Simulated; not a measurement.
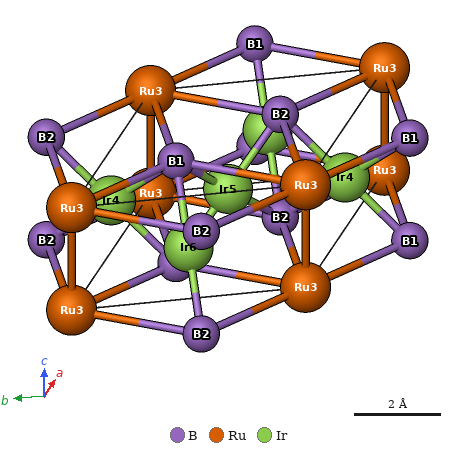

Starting structure of solid B2Ir3Ru (a generated structure, set up in P6/mmm). A ball-and-stick model of the cell of the calculation, seen from a free direction.

These are results of DFT PBE, scalar-relativistic, plane waves, PAW, not measurements.

Input file:
```yaml
crystal:
  lattice:
    - [5.5856443208, 0.0, 0.0]
    - [-2.7928221604, 4.8373098783, 0.0]
    - [0.0, 0.0, 2.8205743586]
  atoms:
    - { symbol: B, position: [0.3333333333, 0.6666666667, 0.0] }
    - { symbol: B, position: [0.6666666667, 0.3333333333, 0.0] }
    - { symbol: Ru, position: [0.0, 0.0, 0.0], spin: 2.8 }
    - { symbol: Ir, position: [0.5, 0.0, 0.5], spin: 0.22 }
    - { symbol: Ir, position: [0.5, 0.5, 0.5], spin: 0.22 }
    - { symbol: Ir, position: [0.0, 0.5, 0.5], spin: 0.22 }
basis:
  ecutwfc: 420
kpoints:
  mp_grid: { grid: [12, 12, 14] }
hamiltonian:
  xc: pbe
scf:
  occupations: { method: gaussian, width: 0.1 }
output:
  forces: true
  stress: true
  eigenvalues: true
  populations: true
magnetization:
  spin_polarized: true
relax:
  adjacent_minimum: "off"
  f_tol: 0.01
  max_steps: 80
  cell: { stress_tol: 0.05 }
```

Command:
```bash
dft run input.yaml --threads 1 --pin off --max-ram 2560MiB --backend cpu --events-out ev --progress --plain --runs-dir out
```

Where does the relaxation end?

The atoms keep their places relative to the cell (all moves are under 0.005 Å). The drawn cell changes as follows: a = b 5.586 → 5.593 Å (+0.1 %), c 2.821 → 2.854 Å (+1.2 %); the volume changes by +1.4 %. Some distances before and after: Ru3–Ru3 2.821 → 2.854 Å, B1–Ir4 2.142 → 2.155 Å, B1–Ru3 3.225 → 3.229 Å. The space group stays P6/mmm (No. 191). Over 3 accepted moves (4 points after the start) the energy falls by 21.3 meV per cell of the calculation. All forces vanish by symmetry, so only the cell relaxes. The pressure goes from 4.21 to 0.02 GPa. At 1 point the geometry stayed and the basis and grid were re-selected for the new cell (energy shift of 0.9 meV per cell of the calculation at most each time).

Final geometry:

```xyz
6
Lattice="5.5926 0.0000 0.0000 -2.7963 4.8433 0.0000 0.0000 0.0000 2.8538" Properties=species:S:1:pos:R:3 pbc="T T T"
B     0.0000    3.2289    0.0000
B     2.7963    1.6144    0.0000
Ru   -2.7963    4.8433    0.0000
Ir    0.0000    4.8433    1.4269
Ir    1.3981    2.4217    1.4269
Ir   -1.3981    2.4217    1.4269
```

After the run, drawn alike:

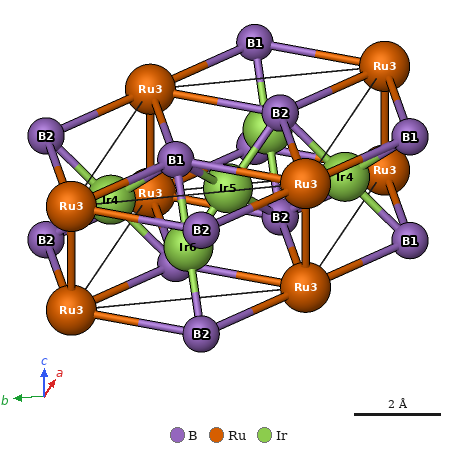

The PBE cell relaxation behind this (6 atoms in its input) took 12 min (wall time) on one thread of Arm Neoverse N1, with a peak memory of 0.93 GiB. The host was shared, and the program was a development build.
